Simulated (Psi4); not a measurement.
## CaH: geometry relaxation (part 1 of 2)

System: CaH, multiplicity 2.
Method: M06-2X/pcseg-1, UKS (Psi4 1.11).

The geometry comes from this level: PBE0-D4/def2-TZVP.

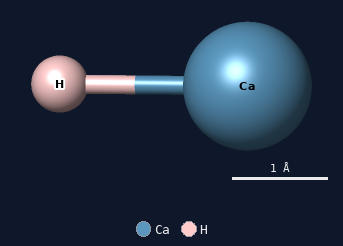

Fig. 1: The starting structure (ball-and-stick view, seen on its broad side). Sticks mark near contacts.

### Input (job.py)
```python
import psi4

psi4.set_memory('1600 MB')
psi4.set_num_threads(1)
psi4.core.set_output_file('output.dat', False)

m = psi4.geometry("""
0 2
Ca     0.000000     0.000000     0.020040
H      0.000000     0.000000     2.009840
symmetry c1
""")

options = {'basis': 'pcseg-1', 'reference': 'uks', 'geom_maxiter': 60}
psi4.set_options(options)

result, w = psi4.optimize("m06-2x", molecule=m, return_wfn=True)
print(f'total energy {result:.8f} hartree = {result * 27.211386:.5f} eV')
print(m.to_string(dtype='xyz', units='Angstrom'))
for k, v in sorted(psi4.core.scalar_variables().items()):
    print(f'{k:45s} {v:18.10f}')
```

Machine: 1 thread of Intel Xeon @ 2.50GHz (Skylake/Cascade Lake), 12 GiB of memory available, shared host.

Launched with:
```bash
python job.py
```

### The program's output
```
gradient() will perform analytic gradient computation.

   => Loading Basis Set <=

    Name: PCSEG-1
    Role: ORBITAL
    Keyword: BASIS

         ---------------------------------------------------------
                                   SCF
                              UKS Reference
                        1 Threads,   1525 MiB Core
         ---------------------------------------------------------

  ==> Geometry <==

    Molecular point group: c1
    Full point group: C_inf_v

    Geometry (in Angstrom), charge = 0, multiplicity = 2:

       Center              X                  Y                   Z               Mass
    ------------   -----------------  -----------------  -----------------  -----------------
         CA           0.000000000000     0.000000000000    -0.048946787708    39.962590863000
         H            0.000000000000     0.000000000000     1.940853212292     1.007825032230

  Running in c1 symmetry.

  Rotational constants: A = ************  B =      4.33121  C =      4.33121 [cm^-1]
  Rotational constants: A = ************  B = 129846.40828  C = 129846.40828 [MHz]
  Nuclear repulsion =    5.318898488993868

  Charge       = 0
  Multiplicity = 2
  Electrons    = 21
  Nalpha       = 11
  Nbeta        = 10

  ==> Algorithm <==

  SCF Algorithm Type is DF.
  DIIS enabled.
  MOM disabled.
  Fractional occupation disabled.
  Guess Type is SAD.
  Energy threshold   = 1.00e-08
  Density threshold  = 1.00e-08
  Integral threshold = 1.00e-12

  ==> Primary Basis <==

  Basis Set: PCSEG-1
    Blend: PCSEG-1
    Number of shells: 13
    Number of basis functions: 29
    Number of Cartesian functions: 31
    Spherical Harmonics?: true
    Max angular momentum: 2

  ==> DFT Potential <==

   => LibXC <=

    Version 7.1.2

   => Composite Functional: M06-2X <=

    Deriv               =              1
    GGA                 =           TRUE
    Meta                =           TRUE

    Exchange Hybrid     =           TRUE
    MP2 Hybrid          =          FALSE

   => Exchange Functionals <=

    1.0000   XC_HYB_MGGA_X_M06_2X

   => Exact (HF) Exchange <=

    0.5400               HF

   => Correlation Functionals <=

    1.0000   XC_MGGA_C_M06_2X

   => LibXC Density Thresholds  <==

    XC_MGGA_C_M06_2X:  1.00E-12
    XC_HYB_MGGA_X_M06_2X:  1.00E-15

   => Molecular Quadrature <=

    Radial Scheme          =       TREUTLER
    Pruning Scheme         =           NONE
    Nuclear Scheme         =       TREUTLER

    Blocking Scheme        =         OCTREE
    BS radius alpha        =              1
    Pruning alpha          =              1
    Radial Points          =             75
    Spherical Points       =            302
    Total Points           =          43466
    Total Blocks           =            401
    Max Points             =            252
    Max Functions          =             29
    Weights Tolerance      =       1.00E-15

   => Loading Basis Set <=

    Name: (PCSEG-1 AUX)
    Role: JKFIT
    Keyword: DF_BASIS_SCF

  ==> Integral Setup <==

  DFHelper Memory: AOs need 0.002 GiB; user supplied 1.037 GiB.
  SCF_SUBTYPE=INCORE selected. In-core MEM_DF algorithm will be used.
  Using in-core AOs.

  ==> MemDFJK: Density-Fitted J/K Matrices <==

    J tasked:                   Yes
    K tasked:                   Yes
    wK tasked:                   No
    Memory [MiB]:              1062
    Algorithm:                 Core
    Schwarz Cutoff:           1E-12
    Mask sparsity (%):       0.0000
    Fitting Condition:        1E-10

   => Auxiliary Basis Set <=

  Basis Set: (PCSEG-1 AUX)
    Blend: DEF2-UNIVERSAL-JKFIT
    Number of shells: 50
    Number of basis functions: 178
    Number of Cartesian functions: 223
    Spherical Harmonics?: true
    Max angular momentum: 4

  Cached 100.0% of DFT collocation blocks in 0.080 [GiB].

  Minimum eigenvalue in the overlap matrix is 5.9186971453E-02.
  Reciprocal condition number of the overlap matrix is 2.0159681172E-02.
    Using symmetric orthogonalization.

  ==> Pre-Iterations <==

  SCF Guess: Superposition of Atomic Densities via on-the-fly atomic UHF (no occupation information).

   -------------------------
    Irrep   Nso     Nmo
   -------------------------
     A         29      29
   -------------------------
    Total      29      29
   -------------------------

  ==> Iterations <==

                           Total Energy        Delta E     RMS |[F,P]|

   @DF-UKS iter SAD:  -677.67396817032113   -6.77674e+02   0.00000e+00
   @DF-UKS iter   1:  -677.98959315476543   -3.15625e-01   6.14641e-03 DIIS/ADIIS
   @DF-UKS iter   2:  -678.03070849151800   -4.11153e-02   3.12027e-03 DIIS/ADIIS
   @DF-UKS iter   3:  -678.03756831209205   -6.85982e-03   5.63349e-04 DIIS/ADIIS
   @DF-UKS iter   4:  -678.03842056282554   -8.52251e-04   3.74217e-04 DIIS/ADIIS
   @DF-UKS iter   5:  -678.03867800484579   -2.57442e-04   1.07237e-04 DIIS/ADIIS
   @DF-UKS iter   6:  -678.03871042760932   -3.24228e-05   2.45740e-05 DIIS
   @DF-UKS iter   7:  -678.03871168330465   -1.25570e-06   6.69409e-06 DIIS
   @DF-UKS iter   8:  -678.03871181356340   -1.30259e-07   2.39526e-06 DIIS
   @DF-UKS iter   9:  -678.03871182393118   -1.03678e-08   1.22286e-06 DIIS
   @DF-UKS iter  10:  -678.03871182811133   -4.18015e-09   1.47297e-07 DIIS
   @DF-UKS iter  11:  -678.03871182815590   -4.45652e-11   2.09888e-08 DIIS
   @DF-UKS iter  12:  -678.03871182815737   -1.47793e-12   5.17602e-09 DIIS
  Energy and wave function converged.

  ==> Post-Iterations <==

   Electrons on quadrature grid:
      Nalpha   =   11.0000028565 ; deviation = 2.856e-06
      Nbeta    =   10.0000012211 ; deviation = 1.221e-06
      Ntotal   =   21.0000040775 ; deviation = 4.078e-06

   @Spin Contamination Metric:   2.511285926E-03
   @S^2 Expected:                7.500000000E-01
   @S^2 Observed:                7.525112859E-01
   @S   Expected:                5.000000000E-01
   @S   Observed:                5.000000000E-01

    Orbital Energies [Eh]
    ---------------------

    Alpha Occupied:

       1A   -146.703995     2A    -15.829767     3A    -12.948263
       4A    -12.948263     5A    -12.947543     6A     -1.933672
       7A     -1.174799     8A     -1.174799     9A     -1.171255
      10A     -0.289809    11A     -0.171563

    Alpha Virtual:

      12A     -0.005056    13A     -0.005056    14A      0.014417
      15A      0.038373    16A      0.038377    17A      0.044570
      18A      0.044570    19A      0.068278    20A      0.183192
      21A      0.444958    22A      0.444965    23A      0.447481
      24A      0.447481    25A      0.500460    26A      0.588470
      27A      1.939214    28A      1.939214    29A      2.042931

    Beta Occupied:

       1A   -146.702715     2A    -15.827827     3A    -12.947498
       4A    -12.947498     5A    -12.945534     6A     -1.929778
       7A     -1.174617     8A     -1.174617     9A     -1.165685
      10A     -0.262266

    Beta Virtual:

      11A     -0.105941    12A     -0.049823    13A     -0.049823
      14A      0.004576    15A      0.015685    16A      0.015685
      17A      0.037932    18A      0.038639    19A      0.038639
      20A      0.174465    21A      0.412603    22A      0.412603
      23A      0.431070    24A      0.431070    25A      0.492840
      26A      0.592524    27A      1.934111    28A      1.934111
      29A      2.038791

    Final Occupation by Irrep:
              A
    DOCC [    10 ]
    SOCC [     1 ]
    NA   [    11 ]
    NB   [    10 ]

  @DF-UKS Final Energy:  -678.03871182815737

   => Energetics <=

    Nuclear Repulsion Energy =              5.3188984889938684
    One-Electron Energy =                -938.5028584925856876
    Two-Electron Energy =                 272.3572853162886531
    DFT Exchange-Correlation Energy =     -17.2120371408542034
    Empirical Dispersion Energy =           0.0000000000000000
    VV10 Nonlocal Energy =                  0.0000000000000000
    Total Energy =                       -678.0387118281573748

  UHF NO Occupations:
  HONO-2 :    9  A 1.9999883
  HONO-1 :   10  A 1.9987673
  HONO-0 :   11  A 1.0000000
  LUNO+0 :   12  A 0.0012327
  LUNO+1 :   13  A 0.0000117
  LUNO+2 :   14  A 0.0000057
  LUNO+3 :   15  A 0.0000057

Computation Completed

Properties will be evaluated at   0.000000,   0.000000,   0.000000 [a0]

Properties computed using the SCF density matrix

 Multipole Moments:

 ------------------------------------------------------------------------------------
     Multipole            Electronic (a.u.)      Nuclear  (a.u.)        Total (a.u.)
 ------------------------------------------------------------------------------------

 L = 1.  Multiply by 2.5417464519 to convert [e a0] to [Debye]
 Dipole X            :         -0.0000001            0.0000000           -0.0000001
 Dipole Y            :          0.0000002            0.0000000            0.0000002
 Dipole Z            :         -2.9604891            1.8177606           -1.1427286
 Magnitude           :                                                    1.1427286

 ------------------------------------------------------------------------------------

	total time  =          5 seconds =       0.08 minutes

         ------------------------------------------------------------
                                   SCF GRAD
         ------------------------------------------------------------

  ==> Geometry <==

    Molecular point group: c1
    Full point group: C_inf_v

    Geometry (in Angstrom), charge = 0, multiplicity = 2:

       Center              X                  Y                   Z               Mass
    ------------   -----------------  -----------------  -----------------  -----------------
         CA           0.000000000000     0.000000000000    -0.048946787708    39.962590863000
         H            0.000000000000     0.000000000000     1.940853212292     1.007825032230

  Nuclear repulsion =    5.318898488993868

  ==> Basis Set <==

  Basis Set: PCSEG-1
    Blend: PCSEG-1
    Number of shells: 13
    Number of basis functions: 29
    Number of Cartesian functions: 31
    Spherical Harmonics?: true
    Max angular momentum: 2

  ==> DFJKGrad: Density-Fitted SCF Gradients <==

    Gradient:                    1
    J tasked:                  Yes
    K tasked:                  Yes
    wK tasked:                  No
    Integrals threads:           1
    Memory [MiB]:             1144
    Schwarz Cutoff:          1E-12
    Fitting Condition:       1E-10

   => Auxiliary Basis Set <=

  Basis Set: (PCSEG-1 AUX)
    Blend: DEF2-UNIVERSAL-JKFIT
    Number of shells: 50
    Number of basis functions: 178
    Number of Cartesian functions: 223
    Spherical Harmonics?: true
    Max angular momentum: 4

  ==> DFT Potential <==

   => LibXC <=

    Version 7.1.2

   => Composite Functional: M06-2X <=

    Deriv               =              1
    GGA                 =           TRUE
    Meta                =           TRUE

    Exchange Hybrid     =           TRUE
    MP2 Hybrid          =          FALSE

   => Exchange Functionals <=

    1.0000   XC_HYB_MGGA_X_M06_2X

   => Exact (HF) Exchange <=

    0.5400               HF

   => Correlation Functionals <=

    1.0000   XC_MGGA_C_M06_2X

   => LibXC Density Thresholds  <==

    XC_MGGA_C_M06_2X:  1.00E-12
    XC_HYB_MGGA_X_M06_2X:  1.00E-15

   => Molecular Quadrature <=

    Radial Scheme          =       TREUTLER
    Pruning Scheme         =           NONE
    Nuclear Scheme         =       TREUTLER

    Blocking Scheme        =         OCTREE
    BS radius alpha        =              1
    Pruning alpha          =              1
    Radial Points          =             75
    Spherical Points       =            302
    Total Points           =          43466
    Total Blocks           =            401
    Max Points             =            252
    Max Functions          =             29
    Weights Tolerance      =       1.00E-15

  -Total Gradient:
     Atom            X                  Y                   Z
    ------   -----------------  -----------------  -----------------
       1        0.000000000321    -0.000000000149     0.003885752591
       2       -0.000000001250     0.000000001922    -0.003899839480

	total time  =          0 seconds =       0.00 minutes

    			-----------------------------------------

    			 OPTKING 3.0: for geometry optimizations

    			        with contributions from

    			-----------------------------------------

	                            ===> Fragment 1 <==

	 Z (Atomic Numbers)          Masses                          Geom
	      20.000000            39.962591          0.00000000  0.00000000 -0.09249602
	       1.000000             1.007825          0.00000000  0.00000000  3.66768102

	 - Coordinate -           - BOHR/RAD -       - ANG/DEG -
	 R(1,2)           =         3.760177           1.989800

	        --- Internal Coordinate Step in ANG or DEG, aJ/ANG or AJ/DEG ---
	-------------------------------------------------------------------------------
	           Coordinate      Previous         Force          Change          New
	           ----------      --------        ------          ------        ------
	               R(1,2)       1.98980        0.03207        0.03524       2.02504
	-------------------------------------------------------------------------------

	                                 ==> Convergence Check <==

	Measures of convergence in internal coordinates in au.

	Criteria marked as inactive (o), active & met (*), and active & unmet ( ).

	----------------------------------------------------------------------------------------------~
	   Step    Total Energy     Delta E     Max Force     RMS Force      Max Disp      RMS Disp   ~
	----------------------------------------------------------------------------------------------~
	  Convergence Criteria     1.00e-06 *    3.00e-04 *             o    1.20e-03 *             o~
	----------------------------------------------------------------------------------------------~
	     1    -678.03871183   -6.78e+02      3.89e-03      3.89e-03 o    6.66e-02      6.66e-02 o  ~
	----------------------------------------------------------------------------------------------

Next Geometry in Ang
	Fragment 1 (Ang)

	   Ca   0.0000000000   0.0000000000  -0.0665670694
	    H   0.0000000000   0.0000000000   1.9584734940

    Structure for next step:
    Molecular point group: c1
    Full point group: C_inf_v

    Geometry (in Angstrom), charge = 0, multiplicity = 2:
```

Time and hardware: the Psi4 run behind this (2 atoms in its input) took 12 s (wall time) on one thread of Intel Xeon Platinum 8259CL (Skylake/Cascade Lake). The machine was shared, so the time is rough.
